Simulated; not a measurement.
# Counting the atoms in a cell of CdBr₂

CdBr₂ in the tetragonal space group P4₂/mnm, with a = 6.590 Å and c = 4.048 Å. This is the relaxed structure, by PBEsol.

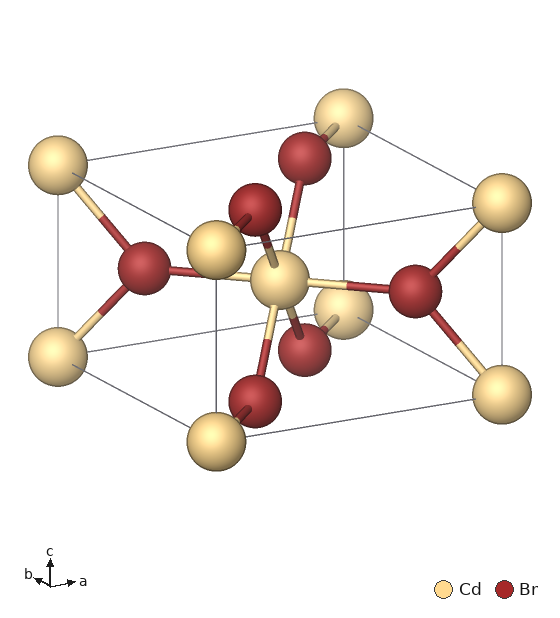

An atom on a face belongs half to this cell, one on an edge a quarter and one at a corner an eighth, since the neighbouring cells share it. That gives:

| element | place | drawn | share of each | atoms |
| --- | --- | --- | --- | --- |
| Cd | at a corner | 8 | 1/8 | 1 |
| Cd | inside | 1 | 1 | 1 |
| Br | on a face | 4 | 1/2 | 2 |
| Br | inside | 2 | 1 | 2 |

So the cell holds 2 Cd and 4 Br, which is two formula units of CdBr₂.

Its volume is 175.80 Å³ and the atoms in it weigh 544.44 u, so the density is 544.44 × 1.6605 / 175.80 = 5.14 g/cm³.

This arrangement was built for the calculation; it isn't taken from a measured crystal.

Measured cost: 6.6 s on 4 threads of AMD EPYC 9R45 (Zen 5), shared host (cell relaxation, PBEsol, CdBr2, 6 atoms, k-mesh 4×4×6, cutoff 420 eV).
